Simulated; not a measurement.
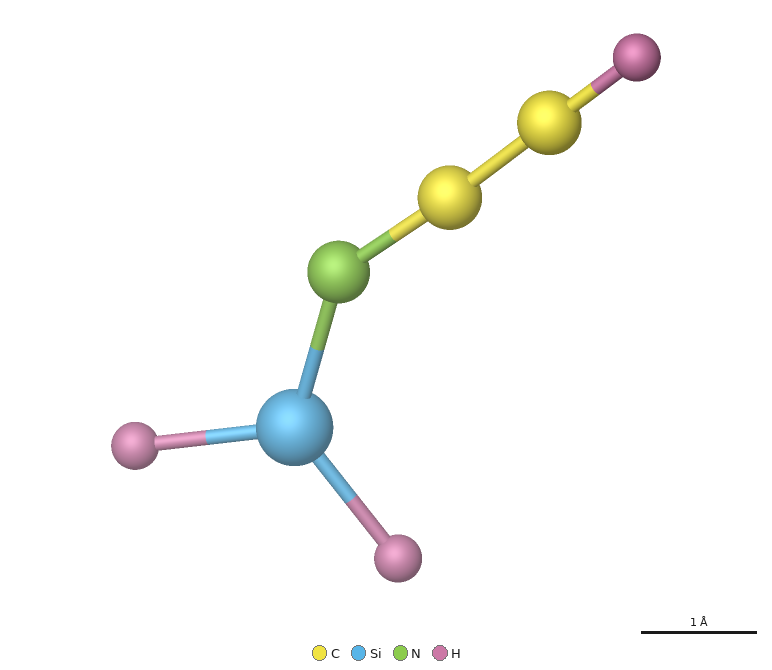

The computed structure is the end point of a PBE0-D4/def2-TZVP optimisation. No frequency run is at hand to confirm it as a minimum.

Description:

Formula C₂H₃NSi. The point group is Cs. All atoms lie on one plane. Coordination: 2 C linear; 1 Si trigonal planar; 1 N bent.

A run of the PBE0-D4/def2-TZVP calculation behind this (7 atoms in its input) needed 37 s on 2 threads of Intel Xeon Platinum 8175M. The host was shared, and the program was a development build.
